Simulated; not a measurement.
**Run report: Ca4Si, single-point calculation**

Ca4Si (5 atoms in the cell), computed with DFT PBE, scalar-relativistic, plane waves, PAW, no spin polarisation.

The structure was made by a generator, so it may or may not be a known phase. Figures and captions count atoms from 1; the log counts them from 0 in places.

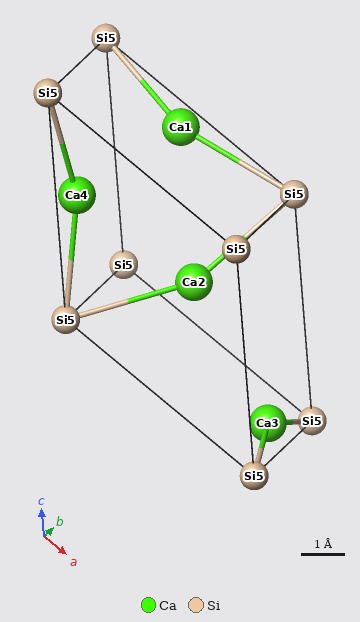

The structure as given in the input (ball-and-stick view of the reduced cell, seen slightly off an axis; atoms are numbered from 1 in the order of the input).

The input
```yaml
crystal:
  lattice:
    - [4.9019525949, -3.6262398029, 0.0]
    - [4.9019525949, 3.6262398029, 0.0]
    - [-4.5622726558, 0.0, 4.9313143341]
  atoms:
    - { symbol: Ca, position: [0.8654102479, 0.5053735059, 0.9392611558] }
    - { symbol: Ca, position: [0.5054871517, 0.8668723077, 0.4329961483] }
    - { symbol: Ca, position: [0.4946264941, 0.1345897521, 0.0607388442] }
    - { symbol: Ca, position: [0.1331276923, 0.4945128483, 0.5670038517] }
    - { symbol: Si, position: [0.999924382, 7.5618e-05, 0.0] }
basis:
  ecutwfc: 420
kpoints:
  mp_grid: { grid: [4, 4, 4] }
hamiltonian:
  xc: pbe
scf:
  occupations: { method: gaussian, width: 0.1 }
  lower_state_search: "off"
output:
  forces: true
  stress: true
  eigenvalues: true
```

Launched with:
```bash
dft run input.yaml --threads 1 --pin off --max-ram 2048MiB --backend cpu --events-out ev --progress --plain --runs-dir out
```

Log
```
Engine: dft, aarch64-unknown-linux-gnu
Pseudopotentials: kind: paw
Pseudopotential: Ca, paw, valence charge 10, recommended cutoff 420 eV (normal), Ca.paw
Pseudopotential: Si, paw, valence charge 4, recommended cutoff 420 eV (normal), Si.paw
Functional definition: PBE
  parameter kappa = 0.804
  parameter beta = 0.06672455060314922
  exchange = pbe_x(kappa = kappa, mu = beta*pi^2/3)
  correlation = pbe_c(beta = beta)
Crystal: 5 atoms, lattice volume = 175.315 Å³
Basis set: ecut = 420 eV, 3399 PW (Γ), exchange–correlation on 90×90×90 points (8 copies of the dense FFT grid, shifted against one another)
Bands: 27, of which v1, the nominal top of the filled ones, is band 22 counted from 1 (21 counted from 0)
Symmetry: 2 space group operations
Space group: C2 (ITA 5), of the structure as read, at distance tolerance 5.6e-5 Å
k-points: 24 of 64 (time reversal used)
Non-local potential: Ca, projectors of the file, l = 0: 3, l = 1: 2, l = 2: 2
Non-local potential: Si, projectors of the file, l = 0: 2, l = 1: 2, l = 2: 2
PAW form: soft (Blöchl's): semilocal exchange-correlation on the pseudo side does not see the compensation charge
PAW one-centre angular grid: Ca, 110 points (default); XC on 64 Gauss nodes
PAW one-centre angular grid: Si, 110 points (default); XC on 64 Gauss nodes
Initial density: superposition of atomic densities (neutral atoms: chi_scale 0, normalization atom), corrected by the library's trained network
Initial wavefunctions: pseudopotential atomic-orbital guess
Functional: x = pbe(κ = 0.804, μ = 0.2195149727645171), c = pbe(β = 0.06672455060314922)
SCF iter   1: F=—  HF=-7903.756961 eV  |F-HF|=—  |Δ(HF+E_count)|=         —  Δρ=2.06e-3  dr2=2.62e-2  ethr=1.77e-3  ⟨swp⟩=8.2  Hψ=3249  notcnv=0
preconditioner: auto → Kerker (q_TF=auto, 2.167 Å⁻¹)  [metal: Δε(μ)=0.027 eV  Ē_g=3.125 eV  σ=0.100 eV  W_gap=0.15  n_scr=30 (ndim 8)  ℏωp=9.7 eV  f_vac=0.000  D(μ)=8.11/eV (n_scr^D=70)]
SCF iter   2: F=—  HF=-7903.756087 eV  |F-HF|=—  |Δ(HF+E_count)|=   8.74e-4  Δρ=1.31e-3  dr2=1.11e-2  ethr=5.95e-5  ⟨swp⟩=1.2  Hψ=848  notcnv=0
SCF iter   3: F=—  HF=-7903.754317 eV  |F-HF|=—  |Δ(HF+E_count)|=   1.77e-3  Δρ=3.99e-4  dr2=7.60e-4  ethr=2.52e-5  ⟨swp⟩=2.0  Hψ=759  notcnv=0
SCF iter   4: F=—  HF=-7903.754205 eV  |F-HF|=—  |Δ(HF+E_count)|=   1.11e-4  Δρ=1.55e-4  dr2=1.33e-4  ethr=1.73e-6  ⟨swp⟩=2.0  Hψ=793  notcnv=0
SCF iter   5: F=—  HF=-7903.754184 eV  |F-HF|=—  |Δ(HF+E_count)|=   2.08e-5  Δρ=3.95e-5  dr2=4.23e-6  ethr=3.01e-7  ⟨swp⟩=2.0  Hψ=747  notcnv=0
SCF iter   6: F=—  HF=-7903.754296 eV  |F-HF|=—  |Δ(HF+E_count)|=   1.12e-4  Δρ=1.06e-5  dr2=4.02e-7  ethr=9.60e-9  ⟨swp⟩=2.1  Hψ=778  notcnv=0
SCF iter   7: F=-7903.754296 eV  HF=-7903.754296 eV  |F-HF|=7.18e-10  |Δ(HF+E_count)|=   4.21e-8  Δρ=3.13e-6  dr2=2.95e-8  ethr=2.27e-10  ⟨swp⟩=6.1  Hψ=2857  notcnv=0
SCF 1 converged in 7 iterations: F = -7903.754296 eV  dr2 = 2.95e-8
  greatest PAW one-centre occupation: 0.996 electrons in one spin orbital (limit 2), on the Ca atom at site 3 (counted from 0), in its partial waves of l = 0
```

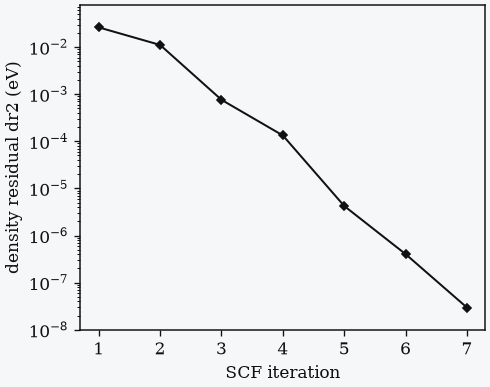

Convergence of the self-consistent field: density residual dr2 against the SCF iteration. The residual falls at every step.

```
SCF converged after 7 iterations
Free energy (F): -7903.754296 eV
Harris-Foulkes:  -7903.754296 eV  (|F-HF|=7.18e-10)
Internal energy: -7903.712730 eV  (E = F + TS)
E sigma→0 (E₀):  -7903.733513 eV
Entropy (-TS):   -0.041566 eV (-8.313 meV/atom)
Fermi energy:    5.546945 eV
--- Per-component energies (eV) ---
  E_band       = -664.482406
  E_kinetic    = 1144.822033
  E_local      = -3380.932853  (includes V_loc(G=0)·N_el)
  E_nonlocal   = 280.456505
  E_hartree    = 1138.669349
  E_xc         = -600.078053
  E_vxc        = -726.034980  (∫ρ·V_xc dr)
  E_paw        = -3945.606125  (= ΣΔE_a)
  E_vpaw       = -260.129634  (= ΣTr[D̂ρ^β])
  E_aug_tail   = -0.000018  (compensation charges beyond the density's cutoff)
  E_ewald      = -2541.043569
  E_smearing   = -0.041566  (= −TS)
  E_closure    = 0.000000  (closes the sum)
  Σ components = -7903.754296   (vs F -7903.754296, Δ=0.00e0)
--- Forces (eV/Å), atoms counted from 1 ---
  atom   1  Ca    -0.00716504    -0.00306946    -0.00298592
  atom   2  Ca    -0.00449020     0.00123845    -0.00331772
  atom   3  Ca     0.00716504    -0.00306946     0.00298592
  atom   4  Ca     0.00449020     0.00123845     0.00331772
  atom   5  Si     0.00000000     0.00366118    -0.00000000
  max |Σ_I F_I| component: 8.37e-7 eV/Å
--- Stress (GPa, compression-positive) ---
       -0.018014       0.000000      -0.060025
        0.000000      -0.067216      -0.000000
       -0.060025      -0.000000      -0.047600
  P = ⅓ Tr σ = -0.0443 GPa (-0.443 kbar)
--- Band table (eV; the first three rows and the last of 24) ---
  k-point 0: bands = ["-36.2231", "-36.2068", "-36.1927", "-36.1900", "-17.3354", "-17.3174", "-17.3149", "-17.2537", "-17.2421", "-17.2389", "-17.2316", "-17.2037", "-17.1242", "-17.1232", "-17.0980", "-17.0584", "-1.6636", "3.0263", "4.3277", "4.3625", "4.7265", "5.4507", "5.6047", "6.0888", "6.1218", "6.2112", "6.9682"]
  k-point 1: bands = ["-36.2198", "-36.2069", "-36.1954", "-36.1905", "-17.3350", "-17.3231", "-17.2868", "-17.2627", "-17.2618", "-17.2258", "-17.2093", "-17.2077", "-17.1366", "-17.1179", "-17.1099", "-17.0675", "-1.5002", "2.8239", "4.0020", "4.2931", "4.4435", "5.4512", "5.8365", "6.0482", "6.2118", "6.4062", "6.7996"]
  k-point 2: bands = ["-36.2152", "-36.2074", "-36.1991", "-36.1910", "-17.3312", "-17.3217", "-17.2756", "-17.2731", "-17.2413", "-17.2293", "-17.2136", "-17.2050", "-17.1446", "-17.1229", "-17.0980", "-17.0902", "-1.3177", "2.6086", "3.6900", "4.1198", "4.3343", "5.5726", "5.7476", "6.1501", "6.2796", "6.6147", "6.9119"]
  k-point 23: bands = ["-36.2153", "-36.2072", "-36.1989", "-36.1912", "-17.3356", "-17.3127", "-17.2860", "-17.2687", "-17.2503", "-17.2228", "-17.2094", "-17.2040", "-17.1372", "-17.1337", "-17.1030", "-17.0833", "-1.3064", "2.6227", "3.6782", "4.1093", "4.3271", "5.5709", "5.7428", "6.1330", "6.2659", "6.6354", "6.8811"]
```

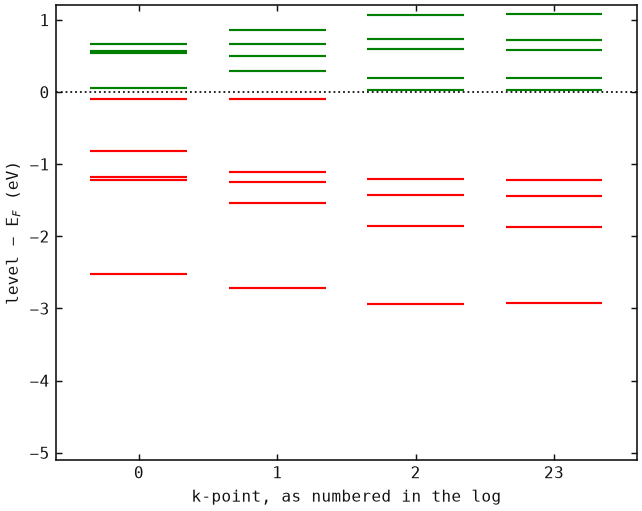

Kohn–Sham levels near the Fermi level (dotted) at the few k-points that the log prints; levels within 0.02 eV of each other stand side by side. The system is metallic on the full mesh.

Results in brief

- outcome: converged
- space group (tolerance 0.01 Å): C2 (5)
- electrons treated: 44
- free energy: −7903.7543 eV
- Fermi energy: 5.547 eV
- gap on the k-point mesh: none (metallic)
- pressure: −0.04 GPa
- largest force (length of the vector): 0.008 eV/Å
- hardware: 1 thread of Arm Neoverse V2, 24 GiB of memory available, shared host
- wall time: 6.4 s
- peak memory: 0.38 GiB
